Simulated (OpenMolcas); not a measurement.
# BH2Cl− (SMILES [BH2-]Cl): a chain of runs

We compute a single-point energy (UHF/STO-3G), then the energy (CASSCF(3,3)/STO-3G), then the energy (CASPT2(3,3)/STO-3G), then the energy (SC-NEVPT2(3,3)/STO-3G), then the energy (MRCI(3,3)/STO-3G) of BH2Cl−. 

The results are computed with OpenMolcas 26.06.

2 further runs of the same task are left out: 1 for a known fault of the program, 1 set aside as unsound or not needed.

### 1 Starting point

BH2Cl−: 4 atoms, total charge -1, spin state doublet. As SMILES, `[BH2-]Cl`. The B1–H4 distance was set to 2.120 Å, away from the relaxed value. At this shape a bond of the SMILES string is far longer than usual.

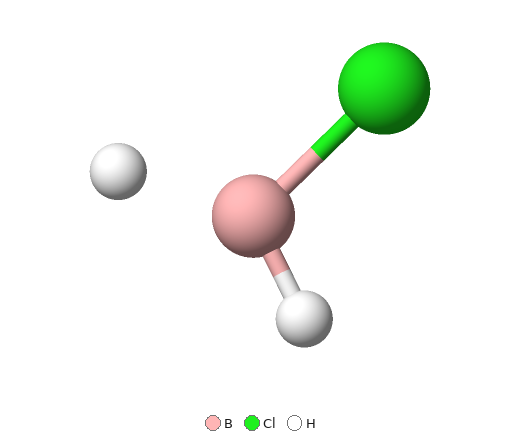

The structure, seen from a chosen angle (boron pink, chlorine green, hydrogen white).

### 2 A single-point energy at UHF/STO-3G (run 1)

Input file geom.xyz:

```xyz
4

B      0.137797    -1.003425     0.018855
Cl     1.600697    -0.746745     1.240875
H     -0.753433    -1.561655     0.620755
H     -0.353460     0.884500    -0.812110
```

Input file step1.inp:

```
&GATEWAY
 BasLib=$CurrDir
 Coord=geom.xyz
 Basis=STO-3G
 Group=NoSym

&SEWARD

&SCF
 UHF
 Charge=-1
 Spin=2
 Scramble=0.25
 PrOrbitals=1 1
```

The basis set STO-3G is read from a file made from the Basis Set Exchange's data (not shown).

Started as:

```console
$ export MOLCAS_MEM=1860
$ pymolcas step1.inp > step1.log
```

Standard output:

```text
--- Start Module: gateway ---
[...]
--- Stop Module: gateway /rc=_RC_ALL_IS_WELL_ ---
--- Start Module: seward ---
[...]
      Basis functions           16
--- Stop Module: seward /rc=_RC_ALL_IS_WELL_ ---
--- Start Module: scf ---
[...]
       Convergence after  16 Iterations
[...]
::    Total SCF energy                               -479.8251902590
[...]
      Total spin, S                                     0.6625197244
[...]
      Total electronic charge=   25.000000
      Total            charge=   -1.000000
[...]
      Dipole Moment (debye):
      Origin of the operator (angstrom)=    1.1747   -0.7885    0.9044
                   X=  2.5559E+00               Y= -1.3252E+00               Z=  2.4633E+00           Total=  3.7890E+00
      Center of Charge (angstrom)
[...]
--- Stop Module: scf /rc=_RC_ALL_IS_WELL_ ---
[...]
```

Run time: 1.9 s. Hardware: 1 thread of Arm Neoverse V1, shared host; peak memory 0.37 GiB.

### 3 The energy at CASSCF(3,3)/STO-3G (run 2)

geom.xyz is that of step 2.

Input file step2.input:

```
&GATEWAY
 BASLIB=$CurrDir
 COORD=geom.xyz
 BASIS=STO-3G
 GROUP=NoSym

&SEWARD

&RASSCF
 FILEORB=$CurrDir/step1.UnaOrb
 SPIN=2
 NACTEL=3 0 0
 INACTIVE=11
 RAS2=3
 ORBLISTING=Nothing
```

The basis set STO-3G is read from a file made from the Basis Set Exchange's data (not shown).

Started as:

```console
$ export MOLCAS_MEM=1860
$ pymolcas step2.input > step2.log
```

Standard output:

```text
--- Start Module: gateway ---
[...]
--- Stop Module: gateway /rc=_RC_ALL_IS_WELL_ ---
--- Start Module: seward ---
[...]
      Basis functions           16
--- Stop Module: seward /rc=_RC_ALL_IS_WELL_ ---
--- Start Module: rasscf ---
[...]
      Number of active orbitals                  3
[...]
      Spin quantum number                      0.5
[...]
      Active orbitals                            3
[...]
      Number of CSFs                             8
[...]
      Number of root(s) required                 1
[...]
      Convergence after  8 iterations
[...]
      printout of CI-coefficients larger than  0.05 for root  1
      energy=    -479.864893
      conf/sym  111     Coeff  Weight
             1  2u0   0.95115 0.90468
             4  udu   0.06111 0.00373
             5  02u   0.09958 0.00992
             7  u02  -0.08116 0.00659
             8  0u2   0.27035 0.07309
      Natural orbitals and occupation numbers for root  1
      sym 1:   1.822180   1.003085   0.174735
      ************************************************************************************************************************
      *                                                    Final results                                                     *
[...]
::    RASSCF root number  1 Total energy:   -479.86489318
[...]
      Total electronic charge=   25.000000
      Total            charge=   -1.000000
[...]
      Dipole Moment (debye):
      Origin of the operator (angstrom)=    1.1747   -0.7885    0.9044
                   X=  2.4966E+00               Y= -9.0834E-01               Z=  1.9319E+00           Total=  3.2848E+00
      Center of Charge (angstrom)
[...]
--- Stop Module: rasscf /rc=_RC_ALL_IS_WELL_ ---
[...]
```

Wall time 1.8 s (1 thread of Arm Neoverse V1, shared host); peak memory 0.37 GiB.

### 4 A single-point energy at CASPT2(3,3)/STO-3G (run 3)

geom.xyz is that of step 3.

Input file step3.input:

```
* BClH2 CASPT2
>>> EXPORT MOLCAS_PRINT=2

&GATEWAY
 BasLib = $CurrDir
 Coord = geom.xyz
 Basis = STO-3G
 Group = NoSym

&SEWARD

&RASSCF
 FileOrb = $CurrDir/step2.RasOrb
 Spin = 2
 Nactel = 3 0 0
 Inactive = 11
 Ras2 = 3
 OrbListing = Nothing

&CASPT2
 Imaginary = 0.1
 Frozen = 6
```

The basis set STO-3G is read from a file made from the Basis Set Exchange's data (not shown).

Started as:

```console
$ export MOLCAS_MEM=1860
$ pymolcas step3.input > step3.log
```

Standard output:

```text
--- Start Module: gateway ---
[...]
--- Stop Module: gateway /rc=_RC_ALL_IS_WELL_ ---
[...]
      Basis functions           16
[...]
--- Start Module: rasscf ---
[...]
      Number of active orbitals                  3
[...]
      Spin quantum number                      0.5
[...]
      Active orbitals                            3
[...]
      Number of CSFs                             8
[...]
      Number of root(s) required                 1
[...]
      Convergence after  4 iterations
[...]
      printout of CI-coefficients larger than  0.05 for root  1
      energy=    -479.864893
      conf/sym  111     Coeff  Weight
             1  2u0   0.95115 0.90468
             4  udu   0.06111 0.00373
             5  02u   0.09958 0.00992
             7  u02  -0.08116 0.00659
             8  0u2   0.27035 0.07309
      Natural orbitals and occupation numbers for root  1
      sym 1:   1.822180   1.003085   0.174735
      ************************************************************************************************************************
      *                                                    Final results                                                     *
[...]
::    RASSCF root number  1 Total energy:   -479.86489318
[...]
      Total electronic charge=   25.000000
      Total            charge=   -1.000000
[...]
      Dipole Moment (debye):
      Origin of the operator (angstrom)=    1.1747   -0.7885    0.9044
                   X=  2.4966E+00               Y= -9.0833E-01               Z=  1.9319E+00           Total=  3.2848E+00
      Center of Charge (angstrom)
[...]
--- Stop Module: rasscf /rc=_RC_ALL_IS_WELL_ ---
--- Start Module: caspt2 ---
[...]
      E2 (Variational):          -0.0241488027
      Total energy:            -479.8890419830
[...]
      Reference weight:           0.98784
[...]
::    CASPT2 Root  1     Total energy:   -479.88904198
[...]
```

Wall time 1.8 s (1 thread of Arm Neoverse V1, shared host); peak memory 0.37 GiB.

### 5 The energy at SC-NEVPT2(3,3)/STO-3G (run 4)

geom.xyz is that of step 4.

Input file step4.inp:

```
&GATEWAY
 BasLib=$CurrDir
 Coord=geom.xyz
 Basis=STO-3G
 Group=NoSym

&SEWARD

&RASSCF
 FileOrb=$CurrDir/step2.RasOrb
 Spin=2
 Nactel=3 0 0
 Inactive=11
 Ras2=3
 OrbListing=Nothing

&CASPT2
 SC-NEVPT2
 Frozen=6
```

The basis set STO-3G is read from a file made from the Basis Set Exchange's data (not shown).

Started as:

```console
$ export MOLCAS_MEM=1860
$ pymolcas step4.inp > step4.log
```

Standard output:

```text
--- Start Module: gateway ---
[...]
--- Stop Module: gateway /rc=_RC_ALL_IS_WELL_ ---
[...]
      Basis functions           16
[...]
--- Start Module: rasscf ---
[...]
      Number of active orbitals                  3
[...]
      Spin quantum number                      0.5
[...]
      Active orbitals                            3
[...]
      Number of CSFs                             8
[...]
      Number of root(s) required                 1
[...]
      Convergence after  4 iterations
[...]
      printout of CI-coefficients larger than  0.05 for root  1
      energy=    -479.864893
      conf/sym  111     Coeff  Weight
             1  2u0   0.95115 0.90468
             4  udu   0.06111 0.00373
             5  02u   0.09958 0.00992
             7  u02  -0.08116 0.00659
             8  0u2   0.27035 0.07309
      Natural orbitals and occupation numbers for root  1
      sym 1:   1.822180   1.003085   0.174735
      ************************************************************************************************************************
      *                                                    Final results                                                     *
[...]
::    RASSCF root number  1 Total energy:   -479.86489318
[...]
      Total electronic charge=   25.000000
      Total            charge=   -1.000000
[...]
      Dipole Moment (debye):
      Origin of the operator (angstrom)=    1.1747   -0.7885    0.9044
                   X=  2.4966E+00               Y= -9.0833E-01               Z=  1.9319E+00           Total=  3.2848E+00
      Center of Charge (angstrom)
[...]
--- Start Module: caspt2 ---
[...]
      E2 (Variational):          -0.0240452863
[...]
      E2 (Variational):          -0.0239662163
      Total energy:            -479.8888593966
[...]
      Reference weight:           0.98791
[...]
::    SC-NEVPT2 Root  1     Total energy:   -479.88885940
[...]
```

Run time: 1.8 s. Hardware: 1 thread of Arm Neoverse V1, shared host; peak memory 0.37 GiB.

### 6 The energy at MRCI(3,3)/STO-3G (run 5)

geom.xyz is that of step 5.

Input file step5.inp:

```
* BClH2 MRCI
>>> EXPORT MOLCAS_PRINT=2
&GATEWAY
BASLIB = $CurrDir
COORD = geom.xyz
BASIS = STO-3G
GROUP = NoSym
&SEWARD
&RASSCF
FILEORB = $CurrDir/step2.RasOrb
SPIN = 2
NACTEL = 3 0 0
INACTIVE = 11
RAS2 = 3
ORBLISTING = Nothing
&MOTRA
LUMORB
FROZEN = 6
&GUGA
ELECTRONS = 13
SPIN = 2
INACTIVE = 5
ACTIVE = 3
CIALL = 1
&MRCI
SDCI
```

The basis set STO-3G is read from a file made from the Basis Set Exchange's data (not shown).

Started as:

```console
$ export MOLCAS_MEM=1860
$ pymolcas step5.inp > step5.log
```

Standard output:

```text
--- Start Module: gateway ---
[...]
      Basis functions           16
[...]
      Number of active orbitals                  3
[...]
      Spin quantum number                      0.5
[...]
      Active orbitals                            3
[...]
      Number of CSFs                             8
[...]
      Number of root(s) required                 1
[...]
      Convergence after  4 iterations
[...]
      printout of CI-coefficients larger than  0.05 for root  1
      energy=    -479.864893
      conf/sym  111     Coeff  Weight
             1  2u0   0.95115 0.90468
             4  udu   0.06111 0.00373
             5  02u   0.09958 0.00992
             7  u02  -0.08116 0.00659
             8  0u2   0.27035 0.07309
      Natural orbitals and occupation numbers for root  1
      sym 1:   1.822180   1.003085   0.174735
      ************************************************************************************************************************
      *                                                    Final results                                                     *
[...]
::    RASSCF root number  1 Total energy:   -479.86489318
[...]
      Dipole Moment (debye):
      Origin of the operator (angstrom)=    1.1747   -0.7885    0.9044
                   X=  2.4966E+00               Y= -9.0833E-01               Z=  1.9319E+00           Total=  3.2848E+00
      Center of Charge (angstrom)
[...]
       (But an ACPF correction will be computed)
       USE THE DEFAULT ACPF G-VALUE GFAC=  0.15384615384615385
[...]
                      CI ENERGY:  -479.89885905
[...]
                ACPF CORRECTION:    -0.00076332
[...]
      Total electronic charge=   25.000000
      Total            charge=   -1.000000
[...]
     ACPF CORRECTION:     -0.00076332
[...]
  CI State   1     Total energy:   -479.89885905     QDav:     -0.00090581     QACPF:     -0.00076332
[...]
```

Wall time 2 s (1 thread of Arm Neoverse V1, shared host); peak memory 0.37 GiB.

### 7 What came out

```
                                             quantity          value
                      run 1, UHF/STO-3G: total energy  -479.82519 Eh
run 1, UHF/STO-3G: HOMO energy (highest over α and β)        1.52 eV
 run 1, UHF/STO-3G: LUMO energy (lowest over α and β)       15.48 eV
                              run 1, UHF/STO-3G: ⟨S²⟩          1.101
              run 2, CASSCF(3,3)/STO-3G: total energy  -479.86489 Eh
              run 3, CASPT2(3,3)/STO-3G: total energy  -479.88904 Eh
           run 4, SC-NEVPT2(3,3)/STO-3G: total energy  -479.88886 Eh
                run 5, MRCI(3,3)/STO-3G: total energy  -479.89886 Eh
```

⟨S²⟩ (run 1, UHF/STO-3G) is 1.10 where a pure doublet has 0.75: the reference is spin-contaminated. The run (run 1, UHF/STO-3G) may have ended on a state above the lowest. Mulliken charges (run 1, UHF/STO-3G) run from -0.54 on Cl2 to -0.03 on B1. The HOMO (run 1, UHF/STO-3G) lies at positive energy, 1.52 eV: the electron is unbound at this level or held by a compact basis; values depend on the basis. Mulliken charges (run 4, SC-NEVPT2(3,3)/STO-3G) of the CASSCF density run from -0.54 on Cl2 to -0.06 on B1; they depend strongly on the basis. Mulliken charges (run 5, MRCI(3,3)/STO-3G) of the CASSCF density run from -0.54 on Cl2 to -0.06 on B1.
